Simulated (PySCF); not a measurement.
**Atomic calculation, with input and output: Sb³⁺**

System: Sb³⁺, configuration 1s2 2s2 2p6 3s2 3p6 3d10 4s2 4p6 4d10 5s2, multiplicity 1.
Method: unrestricted LDA, ANO-RCC-VTZP, spin-free X2C-1e, Gaussian nucleus (PySCF).

**The input**
```python
from pyscf import gto, scf, dft, mp, cc
import basis_set_exchange as bse
mol = gto.M(atom="Sb 0 0 0", charge=3, spin=0, symmetry="D2h",
            basis=gto.basis.parse(bse.get_basis("ANO-RCC-VTZP", elements=["Sb"], fmt="nwchem")),
            nucmod="G")
mf = dft.UKS(mol, xc="LDA,VWN").sfx2c1e()
mf.irrep_nelec = {'Ag': (9, 9), 'B1g': (2, 2), 'B2g': (2, 2), 'B3g': (2, 2), 'B1u': (3, 3), 'B2u': (3, 3), 'B3u': (3, 3)}
mf.kernel()
```

The script is an equivalent of what the driver set up; the driver started from orbitals of its own, so the log can be shorter than this script's would be, and it computed the properties (radii, ⟨L²⟩, response) afterwards. It held the occupations shell by shell, which the script's counts by irreducible representation don't always enforce.

**The program's output (extracts)**
```
damping factor = 0
level_shift factor = 0
DIIS = <class 'pyscf.scf.diis.CDIIS'>
diis_start_cycle = 1
diis_space = 10
diis_damp = 0
SCF conv_tol = 1e-09
SCF conv_tol_grad = None
number electrons alpha = 24  beta = 24
XC functionals = LDA,VWN
    P. A. M. Dirac.,  Math. Proc. Cambridge Philos. Soc. 26, 376 (1930)
    F. Bloch.,  Z. Phys. 57, 545 (1929)
    S. H. Vosko, L. Wilk, and M. Nusair.,  Can. J. Phys. 58, 1200 (1980)
cycle= 1 E= -6472.46630024331  delta_E= -0.0151  |g|= 0.0438  |ddm|= 0.102
cycle= 2 E= -6472.46635453973  delta_E= -5.43e-05  |g|= 0.0201  |ddm|= 0.00749
cycle= 3 E= -6472.46639606913  delta_E= -4.15e-05  |g|= 0.00668  |ddm|= 0.00555
cycle= 4 E= -6472.46640268452  delta_E= -6.62e-06  |g|= 2.75e-05  |ddm|= 0.00161
cycle= 5 E= -6472.46640268467  delta_E= -1.59e-10  |g|= 1.38e-07  |ddm|= 9.55e-06
converged SCF energy = -6472.46640268467  <S^2> = 0  2S+1 = 1
```

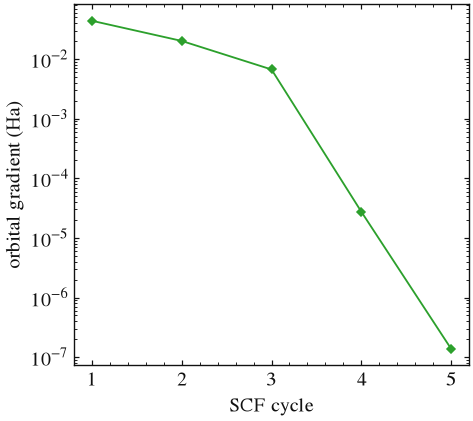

*Convergence: orbital gradient against the SCF cycle.*

The residual falls at every step. It goes from 0.044 to 1.4×10⁻⁷ in 5 steps.

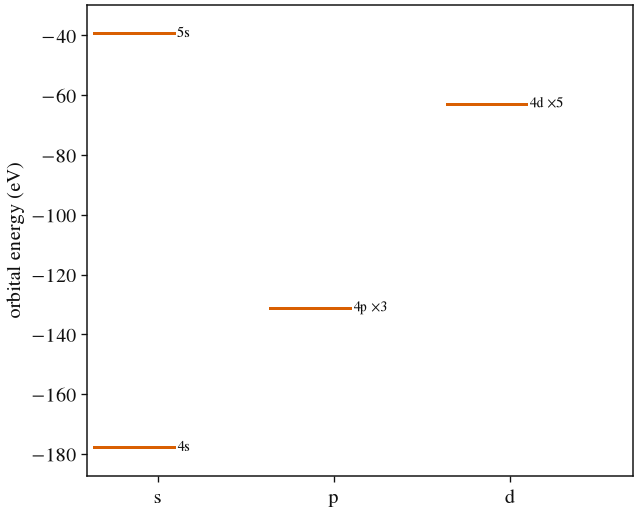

*Orbital energies of the mean field, from the top down to −177.8 eV, by angular momentum; ×n counts the orbitals under one label.*

The highest filled orbital is 5s at −39.4 eV, the lowest empty one p at −29.2 eV.

**Summary**

- outcome: converged
- total energy: −6472.4664 hartree
- SCF iterations: 5
- hardware: 1 CPU thread, shared host
- CPU time: 0.54 s (integrals apart)
